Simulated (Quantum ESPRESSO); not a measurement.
# KMgF3 (cubic perovskite type): gap and tunnelling decay against the lattice constant, part 2 of 4

Wanted: energy, gap and decay constants of KMgF3 (cubic perovskite type) over a range of lattice constants.

Quantum ESPRESSO 7.5; plane-wave DFT, PBE, GBRV ultrasoft pseudopotentials.

So far: Set-up; Self-consistent run, a = 3.905 Å.

## (3) Complex band structure, a = 3.905 Å

Level of this step: complex band structure by pwcond; plane-wave DFT, PBE, GBRV ultrasoft pseudopotentials (Quantum ESPRESSO).

ikind = 0 solves one period of the crystal for all kz, real and complex, at each energy and k across. ewind and epsproj trim the two-dimensional plane-wave basis; nz1 sets the subslabs.

The input, a0.cbs.in:

```
&inputcond
  outdir = './out'
  prefixl = 'a0.scf'
  band_file = 'a0.cbs'
  ikind = 0
  ewind = 4.0
  epsproj = 1e-05
  nz1 = 7
  energy0 = 9.45
  denergy = -0.35
/
3
  0.00000000 0.00000000 1.00000000
  0.50000000 0.00000000 1.00000000
  0.50000000 0.50000000 1.00000000
31
```

Started as:

```bash
OMP_NUM_THREADS=1 mpirun -n 2 pwcond.x -in a0.cbs.in > a0.cbs.out
```

Output:

```text
[banner, memory and clock lines left out]
Program PWCOND v.7.5 starts

          URL

     ./out/a0.scf.save/

     IMPORTANT: XC functional enforced from input :
     Exchange-correlation= PBE
                           (   1   4   3   4   0   0   0)
     Any further DFT definition will be discarded
     Please, verify this is what you really want

     Reading collected, re-writing distributed wavefunctions

===== INPUT FILE containing the left lead =====

     GEOMETRY:

     lattice parameter (alat)  =       7.3794  a.u.
     the volume                =     401.8461 (a.u.)^3
     the cross section         =      54.4553 (a.u.)^2
     l of the unit cell        =       1.0000 (alat)
     number of atoms/cell      =            5
     number of atomic types    =            3

     crystal axes: (cart. coord. in units of alat)
               a(1) = (  1.0000  0.0000  0.0000 )
               a(2) = (  0.0000  1.0000  0.0000 )
               a(3) = (  0.0000  0.0000  1.0000 )

   Cartesian axes

     site n.     atom                  positions (alat units)
          1        K      tau(  1)=(  0.0000  0.0000  1.0000  )
          2        F      tau(  2)=(  0.5000  0.5000  1.0000  )
          3        Mg     tau(  3)=(  0.5000  0.5000  0.5000  )
          4        F      tau(  4)=(  0.5000  0.0000  0.5000  )
          5        F      tau(  5)=(  0.0000  0.5000  0.5000  )

     nr1s                      =           30
     nr2s                      =           30
     nr3s                      =           30
     nr1sx                     =           30
     nr2sx                     =           30
     nr3sx                     =           30
     nr1                       =           36
     nr2                       =           36
     nr3                       =           36
     nr1x                      =           36
     nr2x                      =           36
     nr3x                      =           36

 _______________________________
  Radii of nonlocal spheres:

     type       ibeta     ang. mom.          radius (alat units)
       K          1         0                    0.2744
       K          2         0                    0.2744
       K          3         1                    0.2744
       K          4         1                    0.2744
       K          5         2                    0.2744
       K          6         2                    0.2744
       F          1         0                    0.1913
       F          2         0                    0.1913
       F          3         1                    0.1913
       F          4         1                    0.1913
       Mg         1         0                    0.2052
       Mg         2         0                    0.2052
       Mg         3         0                    0.2052
       Mg         4         1                    0.2052
       Mg         5         1                    0.2052
       Mg         6         2                    0.2052
       Mg         7         2                    0.2052
----- General information -----

----- Complex band structure calculation -----

     nrx                       =           30
     nry                       =           30
     nz1                       =            7

     energy0               =         9.4E+00
     denergy               =        -3.5E-01
     nenergy               =         31
     ecut2d                =         4.0E+01
     ewind                 =         4.0E+00
     epsproj               =         1.0E-05

     number of k_|| points=    3
                       cryst. coord.
        k(    1) = (   0.0000000   0.0000000), wk =   0.3333333
        k(    2) = (   0.5000000   0.0000000), wk =   0.3333333
        k(    3) = (   0.5000000   0.5000000), wk =   0.3333333
----- Information about left lead -----

     nocros                   =           26
     noins                    =           35
     norb                     =           87
     norbf                    =           87
     nrz                      =           30

      iorb      type   ibeta   ang. mom.   m       position (alat)
        1        1       1        0        1   taunew(   1)=(  0.0000  0.0000  0.0000)
        2        1       2        0        1   taunew(   2)=(  0.0000  0.0000  0.0000)
        3        1       3        1        1   taunew(   3)=(  0.0000  0.0000  0.0000)
        4        1       3        1        2   taunew(   4)=(  0.0000  0.0000  0.0000)
        5        1       3        1        3   taunew(   5)=(  0.0000  0.0000  0.0000)
        6        1       4        1        1   taunew(   6)=(  0.0000  0.0000  0.0000)
        7        1       4        1        2   taunew(   7)=(  0.0000  0.0000  0.0000)
        8        1       4        1        3   taunew(   8)=(  0.0000  0.0000  0.0000)
        9        1       5        2        1   taunew(   9)=(  0.0000  0.0000  0.0000)
       10        1       5        2        2   taunew(  10)=(  0.0000  0.0000  0.0000)
       11        1       5        2        3   taunew(  11)=(  0.0000  0.0000  0.0000)
       12        1       5        2        4   taunew(  12)=(  0.0000  0.0000  0.0000)
       13        1       5        2        5   taunew(  13)=(  0.0000  0.0000  0.0000)
       14        1       6        2        1   taunew(  14)=(  0.0000  0.0000  0.0000)
       15        1       6        2        2   taunew(  15)=(  0.0000  0.0000  0.0000)
       16        1       6        2        3   taunew(  16)=(  0.0000  0.0000  0.0000)
       17        1       6        2        4   taunew(  17)=(  0.0000  0.0000  0.0000)
       18        1       6        2        5   taunew(  18)=(  0.0000  0.0000  0.0000)
       19        2       1        0        1   taunew(  19)=(  0.5000  0.5000  0.0000)
       20        2       2        0        1   taunew(  20)=(  0.5000  0.5000  0.0000)
       21        2       3        1        1   taunew(  21)=(  0.5000  0.5000  0.0000)
       22        2       3        1        2   taunew(  22)=(  0.5000  0.5000  0.0000)
       23        2       3        1        3   taunew(  23)=(  0.5000  0.5000  0.0000)
       24        2       4        1        1   taunew(  24)=(  0.5000  0.5000  0.0000)
       25        2       4        1        2   taunew(  25)=(  0.5000  0.5000  0.0000)
       26        2       4        1        3   taunew(  26)=(  0.5000  0.5000  0.0000)
       27        3       1        0        1   taunew(  27)=(  0.5000  0.5000  0.5000)
       28        3       2        0        1   taunew(  28)=(  0.5000  0.5000  0.5000)
       29        3       3        0        1   taunew(  29)=(  0.5000  0.5000  0.5000)
       30        3       4        1        1   taunew(  30)=(  0.5000  0.5000  0.5000)
       31        3       4        1        2   taunew(  31)=(  0.5000  0.5000  0.5000)
       32        3       4        1        3   taunew(  32)=(  0.5000  0.5000  0.5000)
       33        3       5        1        1   taunew(  33)=(  0.5000  0.5000  0.5000)
       34        3       5        1        2   taunew(  34)=(  0.5000  0.5000  0.5000)
       35        3       5        1        3   taunew(  35)=(  0.5000  0.5000  0.5000)
       36        3       6        2        1   taunew(  36)=(  0.5000  0.5000  0.5000)
       37        3       6        2        2   taunew(  37)=(  0.5000  0.5000  0.5000)
       38        3       6        2        3   taunew(  38)=(  0.5000  0.5000  0.5000)
       39        3       6        2        4   taunew(  39)=(  0.5000  0.5000  0.5000)
       40        3       6        2        5   taunew(  40)=(  0.5000  0.5000  0.5000)
       41        3       7        2        1   taunew(  41)=(  0.5000  0.5000  0.5000)
       42        3       7        2        2   taunew(  42)=(  0.5000  0.5000  0.5000)
       43        3       7        2        3   taunew(  43)=(  0.5000  0.5000  0.5000)
       44        3       7        2        4   taunew(  44)=(  0.5000  0.5000  0.5000)
       45        3       7        2        5   taunew(  45)=(  0.5000  0.5000  0.5000)
       46        2       1        0        1   taunew(  46)=(  0.5000  0.0000  0.5000)
       47        2       2        0        1   taunew(  47)=(  0.5000  0.0000  0.5000)
       48        2       3        1        1   taunew(  48)=(  0.5000  0.0000  0.5000)
       49        2       3        1        2   taunew(  49)=(  0.5000  0.0000  0.5000)
       50        2       3        1        3   taunew(  50)=(  0.5000  0.0000  0.5000)
       51        2       4        1        1   taunew(  51)=(  0.5000  0.0000  0.5000)
       52        2       4        1        2   taunew(  52)=(  0.5000  0.0000  0.5000)
       53        2       4        1        3   taunew(  53)=(  0.5000  0.0000  0.5000)
       54        2       1        0        1   taunew(  54)=(  0.0000  0.5000  0.5000)
       55        2       2        0        1   taunew(  55)=(  0.0000  0.5000  0.5000)
       56        2       3        1        1   taunew(  56)=(  0.0000  0.5000  0.5000)
       57        2       3        1        2   taunew(  57)=(  0.0000  0.5000  0.5000)
       58        2       3        1        3   taunew(  58)=(  0.0000  0.5000  0.5000)
       59        2       4        1        1   taunew(  59)=(  0.0000  0.5000  0.5000)
       60        2       4        1        2   taunew(  60)=(  0.0000  0.5000  0.5000)
       61        2       4        1        3   taunew(  61)=(  0.0000  0.5000  0.5000)
       62        1       1        0        1   taunew(  62)=(  0.0000  0.0000  1.0000)
       63        1       2        0        1   taunew(  63)=(  0.0000  0.0000  1.0000)
       64        1       3        1        1   taunew(  64)=(  0.0000  0.0000  1.0000)
       65        1       3        1        2   taunew(  65)=(  0.0000  0.0000  1.0000)
       66        1       3        1        3   taunew(  66)=(  0.0000  0.0000  1.0000)
       67        1       4        1        1   taunew(  67)=(  0.0000  0.0000  1.0000)
       68        1       4        1        2   taunew(  68)=(  0.0000  0.0000  1.0000)
       69        1       4        1        3   taunew(  69)=(  0.0000  0.0000  1.0000)
       70        1       5        2        1   taunew(  70)=(  0.0000  0.0000  1.0000)
       71        1       5        2        2   taunew(  71)=(  0.0000  0.0000  1.0000)
       72        1       5        2        3   taunew(  72)=(  0.0000  0.0000  1.0000)
       73        1       5        2        4   taunew(  73)=(  0.0000  0.0000  1.0000)
       74        1       5        2        5   taunew(  74)=(  0.0000  0.0000  1.0000)
       75        1       6        2        1   taunew(  75)=(  0.0000  0.0000  1.0000)
       76        1       6        2        2   taunew(  76)=(  0.0000  0.0000  1.0000)
       77        1       6        2        3   taunew(  77)=(  0.0000  0.0000  1.0000)
       78        1       6        2        4   taunew(  78)=(  0.0000  0.0000  1.0000)
       79        1       6        2        5   taunew(  79)=(  0.0000  0.0000  1.0000)
       80        2       1        0        1   taunew(  80)=(  0.5000  0.5000  1.0000)
       81        2       2        0        1   taunew(  81)=(  0.5000  0.5000  1.0000)
       82        2       3        1        1   taunew(  82)=(  0.5000  0.5000  1.0000)
       83        2       3        1        2   taunew(  83)=(  0.5000  0.5000  1.0000)
       84        2       3        1        3   taunew(  84)=(  0.5000  0.5000  1.0000)
       85        2       4        1        1   taunew(  85)=(  0.5000  0.5000  1.0000)
       86        2       4        1        2   taunew(  86)=(  0.5000  0.5000  1.0000)
       87        2       4        1        3   taunew(  87)=(  0.5000  0.5000  1.0000)
 ngper, shell number =          177          27
 ngper, n2d =          177         124
---  E-Ef =    9.4500000  k =    0.0000000   0.0000000
---  ie =          1  ik =          1
 Nchannels of the left tip =            1
 Right moving states:
   k1(2pi/a)   k2(2pi/a)   E-Ef (eV)
   0.3265157   0.0000000   9.4500000
 Left moving states:
   k1(2pi/a)   k2(2pi/a)   E-Ef (eV)
  -0.3265157   0.0000000   9.4500000

---  E-Ef =    9.1000000  k =    0.0000000   0.0000000
---  ie =          2  ik =          1
 Nchannels of the left tip =            1
 Right moving states:
   k1(2pi/a)   k2(2pi/a)   E-Ef (eV)
   0.2824588   0.0000000   9.1000000
 Left moving states:
   k1(2pi/a)   k2(2pi/a)   E-Ef (eV)
  -0.2824589   0.0000000   9.1000000
[... further energies and points left out ...]
---  E-Ef =   -0.7000000  k =    0.5000000   0.5000000
---  ie =         30  ik =          3
 Nchannels of the left tip =            2
 Right moving states:
   k1(2pi/a)   k2(2pi/a)   E-Ef (eV)
   0.1168138  -0.0000000  -0.7000000
   0.1168138  -0.0000000  -0.7000000
 Left moving states:
   k1(2pi/a)   k2(2pi/a)   E-Ef (eV)
  -0.1168138  -0.0000000  -0.7000000
  -0.1168138  -0.0000000  -0.7000000

---  E-Ef =   -1.0500000  k =    0.5000000   0.5000000
---  ie =         31  ik =          3
 Nchannels of the left tip =            0
 Right moving states:
   k1(2pi/a)   k2(2pi/a)   E-Ef (eV)
 Left moving states:
   k1(2pi/a)   k2(2pi/a)   E-Ef (eV)

Note: The following floating-point exceptions are signalling: IEEE_UNDERFLOW_FLAG IEEE_DENORMAL
Note: The following floating-point exceptions are signalling: IEEE_UNDERFLOW_FLAG IEEE_DENORMAL
```

The job ended after 58 s (2 MPI ranks of Intel Xeon 6975P-C (Granite Rapids), shared host; peak memory 0.17 GiB; 1.9 min of CPU time).

Numbers from this step:

```
peak of the smallest κ at the zone centre : 0.564 Å⁻¹
energy of the peak at the zone centre     : 3.15 eV
```

K across = (0, 0) in the cell's reciprocal vectors; values within 0.0025 1/Å of each other count once, columns are sorted by size at each energy, a dash where no further value was kept. Im kz of the slowest decaying states against energy, zero at the highest filled level of the SCF mesh:

```csv
energy (eV),decay 1 (Å⁻¹),decay 2 (Å⁻¹),decay 3 (Å⁻¹)
-1.05,0.278,0.344,0.525
-0.35,0.464,0.515,0.901
0.00,0.259,0.492,0.592
0.35,0.358,0.627,0.667
0.70,0.421,0.703,0.717
1.40,0.5,0.778,0.794
2.10,0.542,0.81,0.847
2.80,0.562,0.824,0.88
3.15,0.564,0.827,0.892
3.85,0.558,0.823,0.887
4.55,0.538,0.811,0.858
5.25,0.502,0.79,0.822
5.60,0.477,0.777,0.801
6.30,0.412,0.743,0.754
7.00,0.314,0.698,0.881
7.70,0.116,0.631,0.644
8.05,0.592,0.61,0.842
8.75,0.498,0.524,0.806
9.45,0.367,0.395,0.76
```

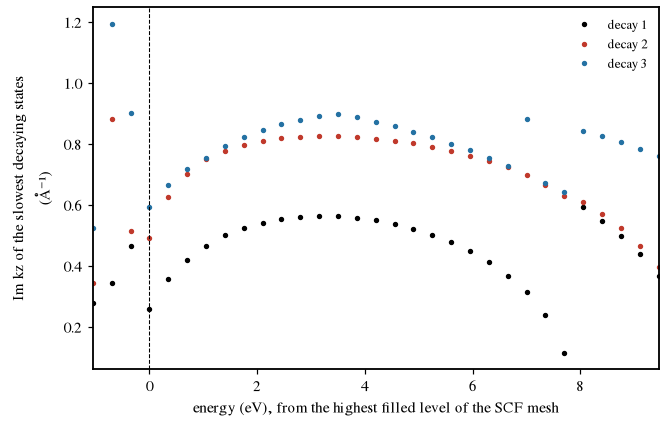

Im kz of the slowest decaying states against energy.

K across = (1/2, 0) in the cell's reciprocal vectors; values within 0.0025 1/Å of each other count once, columns are sorted by size at each energy, a dash where no further value was kept. The Im kz of the slowest decaying states by energy, zero at the highest filled level of the SCF mesh:

```
energy (eV)  decay 1 (Å⁻¹)  decay 2 (Å⁻¹)  decay 3 (Å⁻¹)
      -1.05          0.102           1.06           1.62
      -0.35          0.341          0.461          0.633
       0.00          0.113          0.527          0.661
       0.70          0.625          0.728          0.812
       1.40          0.849          0.876          0.925
       2.10          0.911          0.933          0.972
       3.15          0.934           1.02           1.02
       3.85          0.938          0.993           1.03
       4.55          0.934          0.941           1.04
       5.25           0.89          0.923           1.05
       6.30          0.808          0.893           1.04
       7.00          0.747          0.863           1.02
       7.70          0.678          0.824          0.925
       8.75           0.55          0.744           0.78
       9.45          0.437          0.668          0.671
```

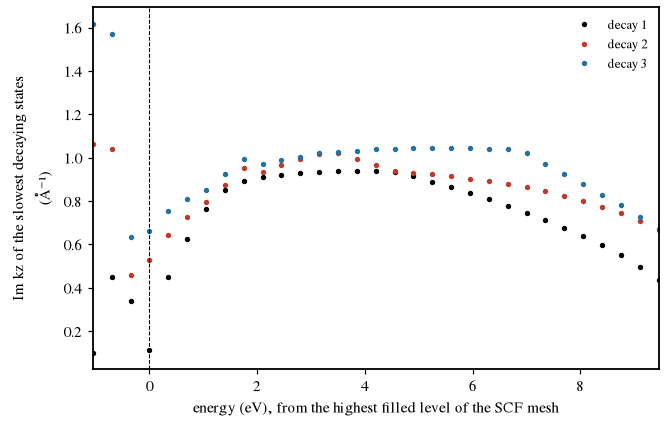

Im kz of the slowest decaying states, plotted against energy.

K across = (1/2, 1/2) in the cell's reciprocal vectors; values within 0.0025 1/Å of each other count once, columns are sorted by size at each energy, a dash where no further value was kept. Table of Im kz of the slowest decaying states by energy, zero at the highest filled level of the SCF mesh:

| energy (eV) | decay 1 (Å⁻¹) | decay 2 (Å⁻¹) | decay 3 (Å⁻¹) |
| --- | --- | --- | --- |
| -1.05 | 0.061 | 0.219 | 0.505 |
| -0.35 | 0.559 | 0.655 | 1.06 |
| 0.00 | 0.65 | 0.708 | 1.44 |
| 0.35 | 0.365 | 0.72 | 0.753 |
| 0.70 | 0.493 | 0.776 | 0.791 |
| 1.40 | 0.644 | 0.856 | 1.32 |
| 2.10 | 0.732 | 0.908 | 0.912 |
| 2.80 | 0.786 | 0.945 | 0.951 |
| 3.15 | 0.804 | 0.956 | 0.97 |
| 3.85 | 0.826 | 0.965 | 1.00 |
| 4.55 | 0.832 | 0.963 | 1.03 |
| 5.25 | 0.824 | 0.951 | 1.05 |
| 5.60 | 0.816 | 0.941 | 1.06 |
| 6.30 | 0.789 | 0.914 | 1.07 |
| 7.00 | 0.751 | 0.876 | 1.03 |
| 7.70 | 0.698 | 0.827 | 0.945 |
| 8.05 | 0.667 | 0.797 | 0.904 |
| 8.75 | 0.589 | 0.723 | 0.816 |
| 9.45 | 0.485 | 0.62 | 0.722 |

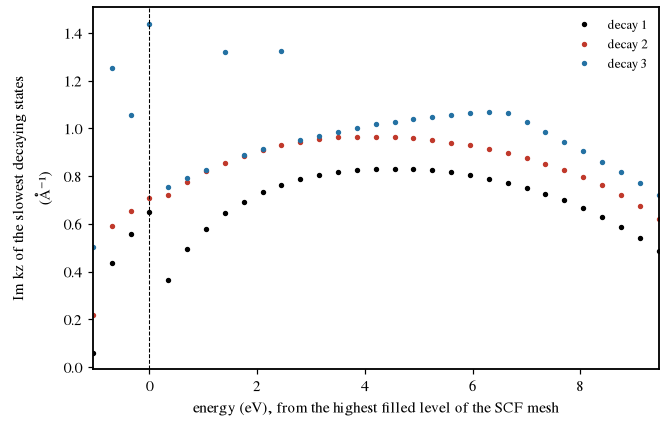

Im kz of the slowest decaying states, plotted against energy.

## (4) Ground state, a = 4.03 Å

The input, a1.scf.in:

```
&control
  prefix = 'a1.scf'
  outdir = './out'
  pseudo_dir = './pseudo'
  calculation = 'scf'
  tprnfor = .true.
/
&system
  ibrav = 0
  nat = 5
  ntyp = 3
  ecutwfc = 40
  ecutrho = 200
  occupations = 'fixed'
  nbnd = 24
/
&electrons
  conv_thr = 1e-09
  mixing_beta = 0.6
  electron_maxstep = 120
/
ATOMIC_SPECIES
  K   39.0983  k_pbe_v1.4.uspp.F.UPF
  F   18.9984  f_pbe_v1.4.uspp.F.UPF
  Mg  24.3050  mg_pbe_v1.4.uspp.F.UPF
CELL_PARAMETERS angstrom
  4.03000000000000 0.00000000000000 0.00000000000000
  0.00000000000000 4.03000000000000 0.00000000000000
  0.00000000000000 0.00000000000000 4.03000000000000
ATOMIC_POSITIONS crystal
  K   0.000000000000 0.000000000000 0.000000000000
  F   0.500000000000 0.500000000000 0.000000000000
  Mg  0.500000000000 0.500000000000 0.500000000000
  F   0.500000000000 0.000000000000 0.500000000000
  F   0.000000000000 0.500000000000 0.500000000000
K_POINTS automatic
  6 6 6 0 0 0
```

Started as:

```bash
OMP_NUM_THREADS=1 mpirun -n 2 pw.x -nk 2 -in a1.scf.in > a1.scf.out
```

Output:

```text
[banner, memory and clock lines left out]
Program PWSCF v.7.5 starts
[...]
Message from routine setup:
[...]
number of electrons       =        40.00
     number of Kohn-Sham states=           24
     kinetic-energy cutoff     =      40.0000  Ry
     charge density cutoff     =     200.0000  Ry
[...]
number of k points=    20
[...]
Dense  grid:    21079 G-vectors     FFT dimensions: (  36,  36,  36)
[...]
Starting wfcs are   25 randomized atomic wfcs
[...]
estimated scf accuracy    <       0.31561178 Ry
[...]
estimated scf accuracy    <       0.10265168 Ry
[...]
estimated scf accuracy    <       0.00313253 Ry
[...]
estimated scf accuracy    <       0.00020691 Ry
[...]
estimated scf accuracy    <       0.00000914 Ry
[...]
estimated scf accuracy    <       0.00000084 Ry
[...]
estimated scf accuracy    <          6.8E-09 Ry
[...]
estimated scf accuracy    <          4.1E-09 Ry
[...]
highest occupied, lowest unoccupied level (ev):     2.4722    9.5459
!    total energy              =    -328.89373860 Ry
     estimated scf accuracy    <          7.3E-10 Ry
[...]
one-electron contribution =    -185.55808607 Ry
     hartree contribution      =     108.99216428 Ry
     xc contribution           =     -54.48013300 Ry
     ewald contribution        =    -197.84768380 Ry
     convergence has been achieved in   9 iterations
[...]
Total force =     0.000000     Total SCF correction =     0.000000
[...]
```

Run time: 7.5 s. Hardware: 2 MPI ranks; peak memory 0.22 GiB.

This step gave:

- free energy: -4474.8273 eV
- valence top, on the run's zero: 2.472 eV
- conduction bottom, on the run's zero: 9.546 eV
- gap by band count: 7.074 eV

(Continued in part 3 of 4.)

[Logs are printed without paths, hosts, clocks, repeated set-up lines and the standing remarks that a program may print on its own settings, such as how far it seeks lower states.]

[Hosts, paths, dates, database ids (printed as entryN), source tags and the programs' standing remarks are cut or masked in the printed files.]

[Maps of the electrostatic potential energy from the unnamed code leave out the sawtooth potential of an applied field or a dipole correction, so their vacuum need not be flat; planar profiles and work functions include it.]
